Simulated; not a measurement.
# C2H4ClN: shift of H8 from C3 to N2

How high is the barrier for the shift of H8 from C3 to N2? Relax the two ends, then run a nudged elastic band between them. SMILES of the start: CN=CCl.

Program: an electronic-structure code. Level of theory: RKS CAM-B3LYP/def2-SVP. These are calculated values, not measurements.

## 1. The starting structure

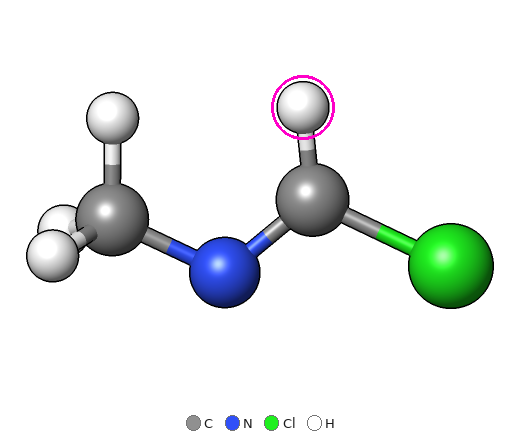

Start, viewed from a chosen angle; carbon grey, nitrogen blue, chlorine green, hydrogen white. Ringed: H8.

Coordinates:

```xyz
8

C     0.0660    1.0013    0.2655
N     0.3610   -0.3325    0.5880
C    -0.0516   -1.2038   -0.2794
Cl    0.4201   -2.8393    0.0431
H    -0.5268    1.1444   -0.7079
H    -0.6027    1.4851    1.0487
H     0.9578    1.6469    0.1858
H    -0.5316   -0.9592   -1.1996
```

## 2. End point A

Contents of input.yaml:

```yaml
crystal:
  periodic: [false, false, false]
  atoms:
    - { symbol: C, position_ang: [0.066, 1.0013, 0.2655] }
    - { symbol: "N", position_ang: [0.361, -0.3325, 0.588] }
    - { symbol: C, position_ang: [-0.0516, -1.2038, -0.2794] }
    - { symbol: Cl, position_ang: [0.4201, -2.8393, 0.0431] }
    - { symbol: H, position_ang: [-0.5268, 1.1444, -0.7079] }
    - { symbol: H, position_ang: [-0.6027, 1.4851, 1.0487] }
    - { symbol: H, position_ang: [0.9578, 1.6469, 0.1858] }
    - { symbol: H, position_ang: [-0.5316, -0.9592, -1.1996] }
basis:
  gaussian: { orbitals: def2-SVP }
hamiltonian:
  xc: cam_b3lyp
relax:
  f_tol: 0.02
  max_steps: 50
```

On the command line:

```
$ dft run input.yaml --threads 2 --pin off --max-ram 3072MiB --backend cpu --events-out ev --progress --plain --runs-dir out
```

The log of the run, cut to the lines that bear on the results:

```text
Warning: RAYON_NUM_THREADS=2 ignored (pool sized by the plan → 2); use --threads N
[...]
Functional definition: CAM-B3LYP
[...]
886 factors; integrals over basis functions are off by at most 3.2e-4 eV
266 factors; integrals over basis functions are off by at most 5.6e-7 eV
[...]
mean field -16142.57482882 eV, -593.2286831290 hartree, gradient 1.8e-5 eV, S^2 0.000000; 0 other end points of the search recorded, 0 dependent functions left out
[...]
reference -16142.57493045 eV, -593.2286868637 hartree; 20, 20 occupied and 60, 60 virtual orbitals, 886 factors
relax step   1: F+E_penalty+E_count = -16142.57482882 eV  Δ(F+E_penalty+E_count) = +0.000e0 eV  max|allowed force component| = 3.811e0 eV/Å  Δτ_max = 0.0000 Å  (28 SCF iters, accepted)
[...]
Atom 0 at     0.026453     1.059794     0.248356 Å, force     0.000088    -0.002768    -0.000086 eV/Å
Atom 1 at     0.356076    -0.310575     0.548761 Å, force    -0.003857     0.003841    -0.005920 eV/Å
Atom 2 at     0.016957    -1.201778    -0.253129 Å, force     0.002734     0.004280     0.005831 eV/Å
Atom 3 at     0.371604    -2.879411     0.026965 Å, force     0.000290    -0.000720     0.000203 eV/Å
Atom 4 at    -0.518164     1.195320    -0.705464 Å, force    -0.000523    -0.001579    -0.001360 eV/Å
Atom 5 at    -0.584684     1.472731     1.065329 Å, force     0.000836    -0.001945     0.001417 eV/Å
Atom 6 at     0.951185     1.655754     0.214451 Å, force     0.001101    -0.002257     0.001032 eV/Å
Atom 7 at    -0.527227    -1.048935    -1.201069 Å, force    -0.000670     0.001149    -0.001117 eV/Å
Dipole moment:    -0.200801     0.359856    -0.284700 e Å
```

It took 6.5 s on 2 threads of AMD EPYC 9R45 (Zen 5), shared host; peak memory 0.19 GiB.

Step by step:

| step | energy from step 1 (eV) | largest force component (eV/Å) |
| --- | --- | --- |
| 1 | 0.0000 | 3.8108 |
| 2 | -0.0992 | 1.8330 |
| 3 | -0.1605 | 1.1034 |
| 4 | -0.2870 | 0.4084 |
| 5 | -0.2957 | 0.2250 |
| 6 | -0.2971 | 0.2149 |
| 7 | -0.2980 | 0.0304 |
| 8 | -0.2980 | 0.0059 |

Step 1 is the start.

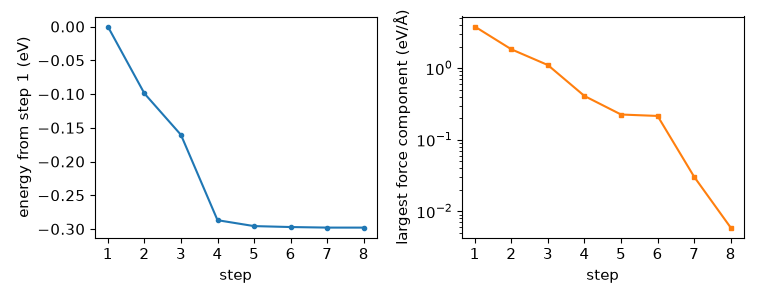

How energy and force went from step to step.

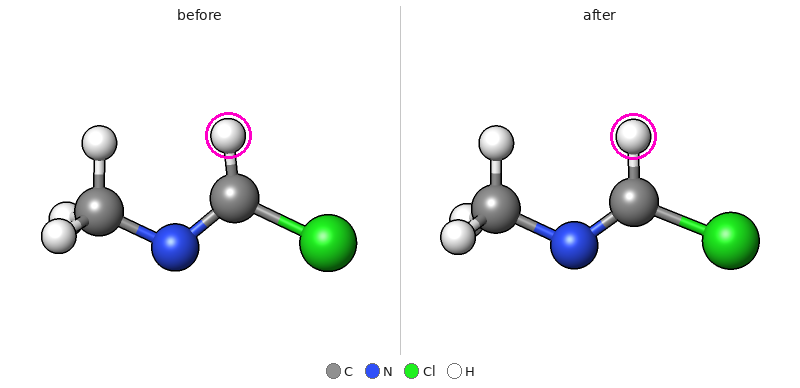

Before and after, at one scale.

After: Bond lengths: C1–N2 1.441 Å, N2–C3 1.246 Å, C3–Cl4 1.737 Å, C1–H5 1.107 Å, C1–H6 1.101 Å, C1–H7 1.101 Å, C3–H8 1.104 Å. Angles: C1–N2–C3 118.9°, N2–C1–H5 114.1°, N2–C1–H6 109.2°, N2–C1–H7 109.2°, H5–C1–H6 108.7°, H5–C1–H7 108.7°, H6–C1–H7 106.6°, N2–C3–Cl4 122.1°, N2–C3–H8 126.0°, Cl4–C3–H8 111.9°.

## 3. Relaxing end B

The second end starts from a geometry with the move made by hand.

Changes to input.yaml since step 2:

```diff
@@ -10,3 +10,3 @@
     - { symbol: H, position_ang: [0.9578, 1.6469, 0.1858] }
-    - { symbol: H, position_ang: [-0.5316, -0.9592, -1.1996] }
+    - { symbol: H, position_ang: [0.81151, -0.99666, 1.24946] }
 basis:
@@ -18 +18,3 @@
   max_steps: 50
+output:
+  orbitals: {}
```

On the command line:

```
$ dft run input.yaml --threads 2 --pin off --max-ram 3072MiB --backend cpu --events-out ev --progress --plain --runs-dir out
```

The log of the run, cut to the lines that bear on the results:

```text
Warning: RAYON_NUM_THREADS=2 ignored (pool sized by the plan → 2); use --threads N
[...]
[... 1 set-up line as earlier in the session ...]
[...]
887 factors; integrals over basis functions are off by at most 3.2e-4 eV
266 factors; integrals over basis functions are off by at most 5.8e-7 eV
[...]
mean field -16140.69354111 eV, -593.1595470809 hartree, gradient 4.5e-5 eV, S^2 0.000000; 0 other end points of the search recorded, 0 dependent functions left out
[...]
Atom 3 at     0.414197    -2.879599     0.114308 Å, force    -0.000412     0.003985     0.000049 eV/Å
Atom 4 at    -0.492433     1.157034    -0.661106 Å, force    -0.000927     0.003423    -0.000619 eV/Å
Atom 5 at    -0.563132     1.396768     1.114053 Å, force     0.000422    -0.000565    -0.000742 eV/Å
Atom 6 at     0.992897     1.580725     0.248868 Å, force    -0.000627    -0.000939    -0.000368 eV/Å
Atom 7 at     0.811911    -0.682557     1.290802 Å, force     0.002472    -0.003413     0.003966 eV/Å
Dipole moment:     0.211730     0.609613     0.508251 e Å
```

It took 6.6 s on 2 threads of AMD EPYC 9R45 (Zen 5), shared host; peak memory 0.19 GiB.

The steps of the relaxation:

| step | energy from step 1 (eV) | largest force component (eV/Å) |
| --- | --- | --- |
| 1 | 0.0000 | 4.2228 |
| 2 | -0.7039 | 2.7480 |
| 3 | -0.9765 | 1.0178 |
| 4 | -1.0364 | 0.5747 |
| 5 | -1.0526 | 0.2316 |
| 6 | -1.0590 | 0.1878 |
| 7 | -1.0592 | 0.0997 |
| 8 | -1.0593 | 0.0068 |

Step 1 is the start.

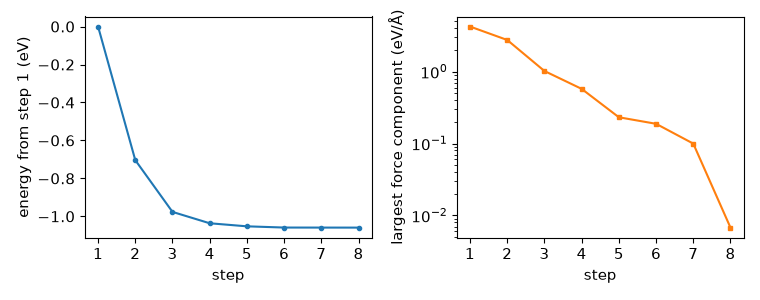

Energy and largest force along the relaxation.

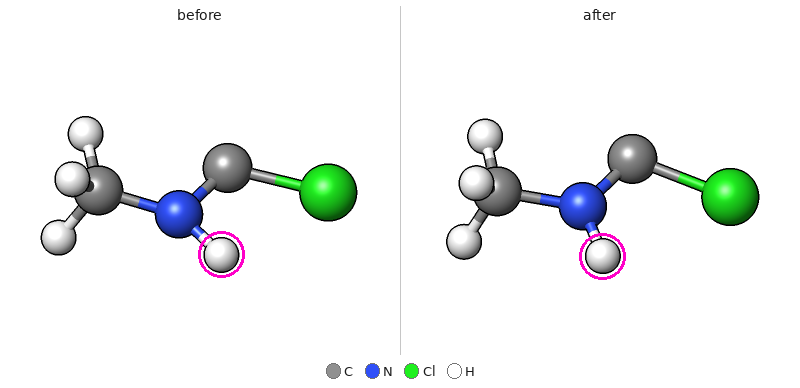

The structure before (left) and after (right), drawn at the same scale.

After: Bond lengths: C1–N2 1.452 Å, N2–C3 1.306 Å, C3–Cl4 1.762 Å, C1–H5 1.096 Å, C1–H6 1.100 Å, C1–H7 1.100 Å, N2–H8 1.026 Å. Angles: C1–N2–C3 122.1°, C1–N2–H8 116.6°, C3–N2–H8 121.4°, N2–C1–H5 108.0°, N2–C1–H6 110.6°, N2–C1–H7 110.6°, H5–C1–H6 109.4°, H5–C1–H7 109.4°, H6–C1–H7 108.9°, N2–C3–Cl4 108.3°.

## 4. Nudged elastic band

crystal.atoms is end A as relaxed above, and neb.final_atoms is end B, turned to lie on A. With 5 inner images the band has 7 in all. The start path is listed, through a guess of the saddle.

Contents of input.yaml:

```yaml
crystal:
  periodic: [false, false, false]
  atoms:
    - { symbol: C, position_ang: [0.026453, 1.059794, 0.248356] }
    - { symbol: "N", position_ang: [0.356076, -0.310575, 0.548761] }
    - { symbol: C, position_ang: [0.016957, -1.201778, -0.253129] }
    - { symbol: Cl, position_ang: [0.371604, -2.879411, 0.026965] }
    - { symbol: H, position_ang: [-0.518164, 1.19532, -0.705464] }
    - { symbol: H, position_ang: [-0.584684, 1.472731, 1.065329] }
    - { symbol: H, position_ang: [0.951185, 1.655754, 0.214451] }
    - { symbol: H, position_ang: [-0.527227, -1.048935, -1.201069] }
basis:
  gaussian: { orbitals: def2-SVP }
hamiltonian:
  xc: cam_b3lyp
neb:
  order_check: false
  images: 5
  f_tol: 0.03
  max_iterations: 60
  final_atoms:
    - { symbol: C, position_ang: [-0.06293562, 1.02415684, 0.07980059] }
    - { symbol: "N", position_ang: [0.11789303, -0.41597497, 0.09633694] }
    - { symbol: C, position_ang: [-0.32600057, -1.18151525, -0.86427947] }
    - { symbol: Cl, position_ang: [0.08693333, -2.85050943, -0.47920225] }
    - { symbol: H, position_ang: [-0.60290568, 1.28636296, -0.83705659] }
    - { symbol: H, position_ang: [-0.64587683, 1.35080893, 0.95393766] }
    - { symbol: H, position_ang: [0.91081175, 1.53633562, 0.09027568] }
    - { symbol: H, position_ang: [0.61428058, -0.8067647, 0.90438745] }
  initial_path:
    images:
      - { positions_ang: [[0.026453, 1.059794, 0.248356], [0.356076, -0.310575, 0.548761], [0.016957, -1.201778, -0.253129], [0.371604, -2.879411, 0.026965], [-0.518164, 1.19532, -0.705464], [-0.584684, 1.472731, 1.065329], [0.951185, 1.655754, 0.214451], [-0.527227, -1.048935, -1.201069]] }
      - { positions_ang: [[0.01267075, 1.06039422, 0.22746713], [0.31004605, -0.3127499, 0.46859251], [-0.12829862, -1.15206423, -0.35182545], [0.23480618, -2.83357007, -0.1457135], [-0.59885238, 1.24871358, -0.68277908], [-0.55176961, 1.47969939, 1.0858884], [0.9340316, 1.65462065, 0.14437039], [-0.12043397, -1.20214364, -0.80180039]] }
      - { positions_ang: [[-0.00111151, 1.06099445, 0.20657827], [0.26401611, -0.3149248, 0.38842401], [-0.27355424, -1.10235045, -0.45052189], [0.09800837, -2.78772913, -0.31839201], [-0.67954077, 1.30210715, -0.66009417], [-0.51885521, 1.48666778, 1.10644779], [0.91687819, 1.6534873, 0.07428978], [0.28635906, -1.35535229, -0.40253178]] }
      - { positions_ang: [[-0.01489376, 1.06159467, 0.1856894], [0.21798616, -0.31709971, 0.30825552], [-0.41880985, -1.05263668, -0.54921834], [-0.03878945, -2.7418882, -0.49107051], [-0.76022915, 1.35550073, -0.63740925], [-0.48594082, 1.49363618, 1.12700719], [0.89972479, 1.65235395, 0.00420917], [0.69315209, -1.50856093, -0.00326317]] }
      - { positions_ang: [[-0.03090771, 1.04911539, 0.15039313], [0.18462179, -0.35005813, 0.23761599], [-0.38787343, -1.0955962, -0.65423872], [0.00311814, -2.77809528, -0.48711443], [-0.707788, 1.3324548, -0.70395836], [-0.53925282, 1.4460271, 1.06931734], [0.90342044, 1.61368117, 0.032898], [0.66686159, -1.27462886, 0.29928703]] }
      - { positions_ang: [[-0.04692167, 1.03663612, 0.11509686], [0.15125741, -0.38301655, 0.16697647], [-0.356937, -1.13855572, -0.75925909], [0.04502574, -2.81430236, -0.48315834], [-0.65534684, 1.30940888, -0.77050748], [-0.59256483, 1.39841801, 1.0116275], [0.9071161, 1.57500839, 0.06158684], [0.64057109, -1.04069678, 0.60183724]] }
      - { positions_ang: [[-0.06293562, 1.02415684, 0.07980059], [0.11789303, -0.41597497, 0.09633694], [-0.32600057, -1.18151525, -0.86427947], [0.08693333, -2.85050943, -0.47920225], [-0.60290568, 1.28636296, -0.83705659], [-0.64587683, 1.35080893, 0.95393766], [0.91081175, 1.53633562, 0.09027568], [0.61428058, -0.8067647, 0.90438745]] }
```

On the command line:

```
$ dft run input.yaml --threads 2 --pin off --max-ram 3072MiB --backend cpu --events-out ev --progress --plain --runs-dir out
```

The log of the run:

```text
Warning: RAYON_NUM_THREADS=2 ignored (pool sized by the plan → 2); use --threads N
Engine: dft, x86_64-unknown-linux-gnu
[... 1 set-up line as earlier in the session ...]
  parameter alpha = 0.19
  parameter beta = 0.46
  parameter omega = 0.33/bohr
  parameter ac = 0.81
  exchange = (1 - alpha - beta)*b88_x + beta*b88_x_sr(omega) + alpha*exact_x + beta*exact_x_lr(omega)
  correlation = (1 - ac)*vwn5_c + ac*lyp_c
885 factors; integrals over basis functions are off by at most 3.1e-4 eV
266 factors; integrals over basis functions are off by at most 6.1e-7 eV
mean field evaluation 1: about -16139.2051 eV, gradient 4.0e1 eV
mean field evaluation 2: about -16136.6596 eV, gradient 5.4e1 eV
mean field evaluation 4: about -16142.8298 eV, gradient 2.2e0 eV
mean field evaluation 8: about -16142.8727 eV, gradient 1.9e-1 eV
mean field evaluation 16: about -16142.8728 eV, gradient 8.7e-5 eV
mean field -16142.87280421 eV, -593.2396335226 hartree, gradient 8.7e-5 eV, S^2 0.000000; 0 other end points of the search recorded, 0 dependent functions left out
[... 5 lines left out ...]
mean field -16141.75285526 eV, -593.1984761576 hartree, gradient 2.3e-5 eV, S^2 0.000000; 0 other end points of the search recorded, 0 dependent functions left out
[... 2 lines left out ...]
NEB end point (image 0): max|allowed force component| = 5.915e-3 eV/Å (the criterion of neb.relax_end_points is 1.000e-2)
NEB end point (image 6): max|allowed force component| = 6.480e-3 eV/Å (the criterion of neb.relax_end_points is 1.000e-2)
[... 2 lines left out ...]
mean field -16106.83640501 eV, -591.9153202782 hartree, gradient 5.1e-5 eV, S^2 0.000000; 0 other end points of the search recorded, 0 dependent functions left out
[... 5 lines left out ...]
mean field -16122.95904252 eV, -592.5078162784 hartree, gradient 3.7e-5 eV, S^2 0.000000; 0 other end points of the search recorded, 0 dependent functions left out
[... 4 lines left out ...]
mean field -16137.81240384 eV, -593.0536672390 hartree, gradient 2.6e-5 eV, S^2 0.000000; 0 other end points of the search recorded, 0 dependent functions left out
[... 5 lines left out ...]
mean field -16139.28576335 eV, -593.1078122024 hartree, gradient 5.5e-5 eV, S^2 0.000000; 0 other end points of the search recorded, 0 dependent functions left out
[... 4 lines left out ...]
mean field -16140.79321590 eV, -593.1632100617 hartree, gradient 2.5e-5 eV, S^2 0.000000; 0 other end points of the search recorded, 0 dependent functions left out
[... from here on, the SCF cycles and remarks between the steps are left out, and one step in 2 is shown ...]
NEB iter   1: max|band force component| = 2.019e2 eV/Å  barrier→ = 36.0364 eV  barrier← = 34.9165 eV  Δτ_max = 0.2000 Å  (199 SCF iters)
NEB iter   2: max|band force component| = 1.024e2 eV/Å  barrier→ = 18.6457 eV  barrier← = 17.5258 eV  Δτ_max = 0.1999 Å  (174 SCF iters)
NEB iter   4: max|band force component| = 2.665e1 eV/Å  barrier→ = 4.6708 eV  barrier← = 3.5509 eV  Δτ_max = 0.1987 Å  (182 SCF iters)
NEB iter   6: max|band force component| = 4.314e0 eV/Å  barrier→ = 3.5654 eV  barrier← = 2.4455 eV  Δτ_max = 0.1989 Å  (176 SCF iters)
NEB iter   8: max|band force component| = 3.149e0 eV/Å  barrier→ = 3.1596 eV  barrier← = 2.0397 eV  Δτ_max = 0.1982 Å  (167 SCF iters)
NEB iter  10: max|band force component| = 1.068e0 eV/Å  barrier→ = 1.8175 eV  barrier← = 0.6975 eV  Δτ_max = 0.2000 Å  (169 SCF iters)
NEB iter  12: max|band force component| = 1.221e0 eV/Å  barrier→ = 1.2223 eV  barrier← = 0.1023 eV  Δτ_max = 0.2000 Å  (160 SCF iters)
NEB iter  14: max|band force component| = 1.188e0 eV/Å  barrier→ = 1.2114 eV  barrier← = 0.0914 eV  Δτ_max = 0.1003 Å  (175 SCF iters)
NEB iter  16: max|band force component| = 1.587e0 eV/Å  barrier→ = 1.2438 eV  barrier← = 0.1239 eV  Δτ_max = 0.2000 Å  (155 SCF iters)
NEB iter  18: max|band force component| = 3.017e0 eV/Å  barrier→ = 1.3496 eV  barrier← = 0.2296 eV  Δτ_max = 0.0999 Å  (165 SCF iters)
NEB iter  20: max|band force component| = 3.115e0 eV/Å  barrier→ = 1.4043 eV  barrier← = 0.2843 eV  Δτ_max = 0.1982 Å  (159 SCF iters)
NEB iter  22: max|band force component| = 3.659e0 eV/Å  barrier→ = 1.5158 eV  barrier← = 0.3958 eV  Δτ_max = 0.1994 Å  (170 SCF iters)
NEB iter  24: max|band force component| = 3.390e0 eV/Å  barrier→ = 1.7130 eV  barrier← = 0.5931 eV  Δτ_max = 0.1996 Å  (168 SCF iters)
NEB iter  26: max|band force component| = 3.343e0 eV/Å  barrier→ = 1.7115 eV  barrier← = 0.5916 eV  Δτ_max = 0.1999 Å  (169 SCF iters)
NEB iter  28: max|band force component| = 2.285e0 eV/Å  barrier→ = 2.2094 eV  barrier← = 1.0894 eV  Δτ_max = 0.2000 Å  (160 SCF iters)
NEB iter  30: max|band force component| = 2.990e0 eV/Å  barrier→ = 3.4721 eV  barrier← = 2.3521 eV  Δτ_max = 0.2000 Å  (161 SCF iters)
NEB iter  32: max|band force component| = 4.115e0 eV/Å  barrier→ = 3.9366 eV  barrier← = 2.8166 eV  Δτ_max = 0.1970 Å  (162 SCF iters)
NEB iter  34: max|band force component| = 2.713e0 eV/Å  barrier→ = 3.3436 eV  barrier← = 2.2236 eV  Δτ_max = 0.2000 Å  (163 SCF iters)
NEB iter  36: max|band force component| = 2.380e0 eV/Å  barrier→ = 3.5981 eV  barrier← = 2.4781 eV  Δτ_max = 0.1993 Å  (166 SCF iters)
NEB iter  38: max|band force component| = 2.750e0 eV/Å  barrier→ = 4.0002 eV  barrier← = 2.8803 eV  Δτ_max = 0.0501 Å  (168 SCF iters)
NEB iter  40: max|band force component| = 2.618e0 eV/Å  barrier→ = 3.5448 eV  barrier← = 2.4248 eV  Δτ_max = 0.0999 Å  (164 SCF iters)
NEB iter  42: max|band force component| = 1.437e0 eV/Å  barrier→ = 1.6849 eV  barrier← = 0.5650 eV  Δτ_max = 0.2000 Å  (161 SCF iters)
NEB iter  44: max|band force component| = 9.834e-1 eV/Å  barrier→ = 1.1424 eV  barrier← = 0.0224 eV  Δτ_max = 0.2000 Å  (159 SCF iters)
NEB iter  46: max|band force component| = 6.910e-1 eV/Å  barrier→ = 1.1209 eV  barrier← = 0.0009 eV  Δτ_max = 0.0994 Å  (158 SCF iters)
NEB iter  48: max|band force component| = 6.894e-1 eV/Å  barrier→ = 1.1243 eV  barrier← = 0.0044 eV  Δτ_max = 0.0499 Å  (155 SCF iters)
NEB iter  50: max|band force component| = 6.685e-1 eV/Å  barrier→ = 1.3536 eV  barrier← = 0.2337 eV  Δτ_max = 0.1982 Å  (155 SCF iters)
NEB iter  52: max|band force component| = 1.255e0 eV/Å  barrier→ = 1.5849 eV  barrier← = 0.4649 eV  Δτ_max = 0.1006 Å  (162 SCF iters)
NEB iter  54: max|band force component| = 1.647e0 eV/Å  barrier→ = 1.8745 eV  barrier← = 0.7546 eV  Δτ_max = 0.2000 Å  (166 SCF iters)
NEB iter  56: max|band force component| = 2.350e0 eV/Å  barrier→ = 2.0135 eV  barrier← = 0.8936 eV  Δτ_max = 0.2000 Å  (162 SCF iters)
NEB iter  58: max|band force component| = 1.572e0 eV/Å  barrier→ = 1.6918 eV  barrier← = 0.5718 eV  Δτ_max = 0.2000 Å  (166 SCF iters)
NEB iter  60: max|band force component| = 1.340e0 eV/Å  barrier→ = 1.4521 eV  barrier← = 0.3322 eV  Δτ_max = 0.1992 Å  (161 SCF iters)
[...]
this run last wrote the band of iteration 60 to <dir>
Error: NEB band did not converge after 60 iterations: max|band force component| = 1.34e0 eV/Å (threshold 3.0e-2); raise `neb.max_iterations` in a new run, which can start from the last band evaluated (`neb.initial_path`, with `crystal.atoms` and `neb.final_atoms` set to its first and last images), add images, or start from endpoints closer to local minima. Where this run's directory can be resumed (`checkpoint.write`), a resume goes on for up to `neb.max_iterations` more; to start a new run from the last band, take its images' positions from the `neb_iteration` event of iteration 60 (`data.images[].positions_ang`), in the event stream of the run that computed that iteration (not this run's, if it was resumed behind it). With `checkpoint.write`, `steps/00-neb/state/checkpoint.json` in the run directory holds the last saved band, under `neb.evaluated.images[].positions_ang` (a band under a hybrid functional on support functions is neither saved nor resumed: `neb.initial_path` says where its path is): check the last entry of `neb.iterations` there, which is earlier than 60 if that iteration was not saved or its write failed. If the band's step has no `state` directory and holds `state.next`, a write was cut short, and the file is under `state.next` instead (behind a loss of power it can be under `state.prev`)
this run wrote the band of iteration 60 to <dir> as well, whether or not its events were kept: a new run's `neb.initial_path` can list its `images[].positions_ang`
a run's events are kept only if it was started with --events-out <file>, and are in that file
```

It took 3.3 min on 2 threads of AMD EPYC 9R45 (Zen 5), shared host; peak memory 0.19 GiB.

(Part 1 of 2 ends here.)
